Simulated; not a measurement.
Species: the neptunium ion Np70+. Configuration: [Ar] 3d4 7f1 (not the ground configuration). Calculated with a radial shooting solver on a logarithmic mesh with Libxc functionals: Dirac Kohn-Sham, PBE, spin-unpolarised, spherical densities, point nucleus; open shells are shared between the two j in proportion to 2j + 1.

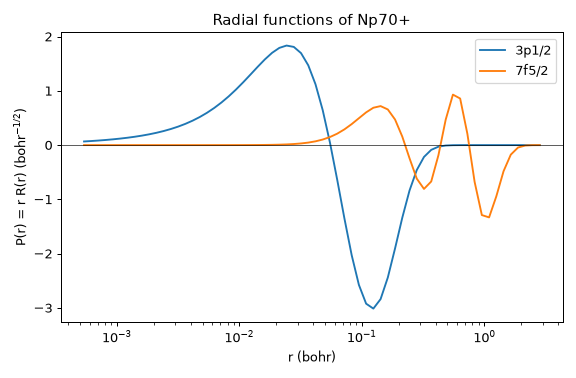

The figure shows P(r) = r R(r) (large component) for 3p1/2, 7f5/2. 3p1/2: eigenvalue -10233.5 eV, 1 radial node at r = 0.0554 bohr, <r> = 0.130 bohr, 90 % of the charge inside 0.195 bohr. 7f5/2: eigenvalue -1429.9 eV, 3 radial nodes at r = 0.226, 0.439, 0.751 bohr, <r> = 0.921 bohr, 90 % of the charge inside 1.27 bohr.

Time and hardware: the run behind this took 0.13 s on one thread (processor not recorded).
